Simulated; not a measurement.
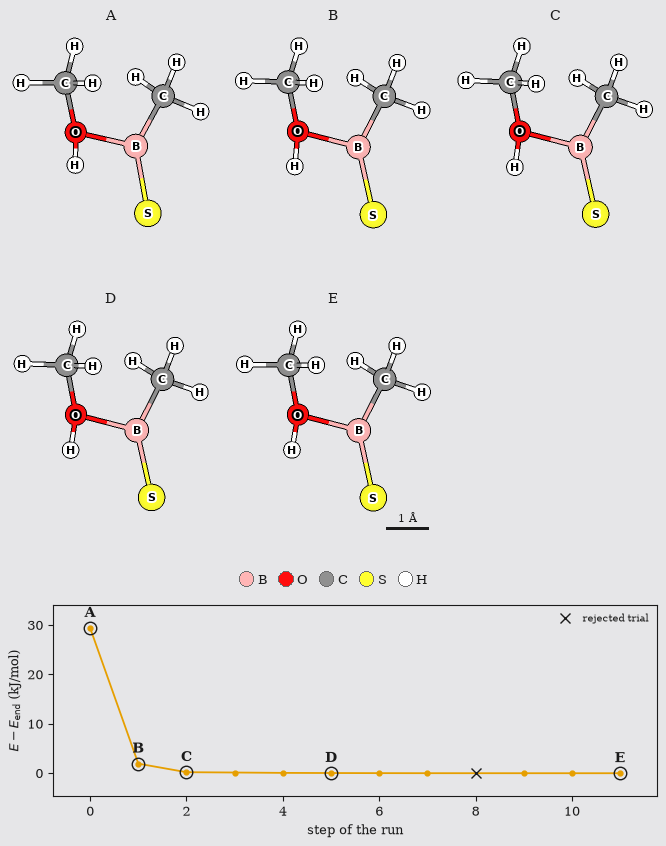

Frames of a relaxation of C$_{2}$H$_{7}$BOS (started from a transition state, displaced along its imaginary mode), marked on the history of the run. A ball-and-stick model, seen from a free direction.

All numbers below come from RKS PBE0-D4/def2-TZVP. Settings: force threshold 0.005 eV/Å; at most 200 steps.

Describe the path.

Answer. An H atom moves most after the best rigid fit: 0.14 Å. By element the largest moves are H 0.14 Å, S 0.10 Å, C 0.05 Å, B 0.04 Å, O 0.02 Å. Some distances before and after: H–O 0.893 → 0.984 Å, B–O 1.595 → 1.610 Å, C–O 1.452 → 1.440 Å. Bond angles that change, for instance: B–O–H 91.4° → 96.5°, O–B–S 103.9° → 108.7°, O–B–C 114.2° → 110.5°. Over 10 accepted moves (11 points after the start) the energy falls by 29.4 kJ/mol. Largest force component: 4.3 eV/Å at the start, 0.0025 eV/Å at the end. The line search rejected the trial step at point 8 of the run, counted from 0. From step 0 to 1: the S atom moves most (0.10 Å), energy −27.5 kJ/mol. From step 1 to 2: an H atom moves most (0.05 Å), energy −1.73 kJ/mol. From step 2 to 5: an H atom moves most (0.03 Å), energy −0.17 kJ/mol. From step 5 to 11: an H atom moves most (0.05 Å), energy −0.04 kJ/mol.

```json
{"step": "0", "E − E(0), kJ/mol": "0.00", "largest force component, eV/Å": "4.3353", "note": ""}
{"step": "1", "E − E(0), kJ/mol": "-27.48", "largest force component, eV/Å": "0.9275", "note": ""}
{"step": "2", "E − E(0), kJ/mol": "-29.21", "largest force component, eV/Å": "0.0965", "note": ""}
{"step": "3", "E − E(0), kJ/mol": "-29.28", "largest force component, eV/Å": "0.0915", "note": ""}
{"step": "4", "E − E(0), kJ/mol": "-29.35", "largest force component, eV/Å": "0.0560", "note": ""}
{"step": "5", "E − E(0), kJ/mol": "-29.38", "largest force component, eV/Å": "0.0313", "note": ""}
{"step": "6", "E − E(0), kJ/mol": "-29.40", "largest force component, eV/Å": "0.0225", "note": ""}
{"step": "7", "E − E(0), kJ/mol": "-29.41", "largest force component, eV/Å": "0.0194", "note": ""}
{"step": "8", "E − E(0), kJ/mol": "-29.39", "largest force component, eV/Å": "0.0661", "note": "rejected"}
{"step": "9", "E − E(0), kJ/mol": "-29.42", "largest force component, eV/Å": "0.0027", "note": ""}
{"step": "10", "E − E(0), kJ/mol": "-29.42", "largest force component, eV/Å": "0.0044", "note": ""}
{"step": "11", "E − E(0), kJ/mol": "-29.42", "largest force component, eV/Å": "0.0025", "note": ""}
```

Run time: the PBE0-D4/def2-TZVP run behind this (12 atoms in its input) took 20 s of wall time on 8 threads of Arm Neoverse V2. Command: `dft run in.yaml --threads 8 --pin off --events-out ev --progress --plain --max-ram 19148MiB`. The host was shared, and the program was a development build.
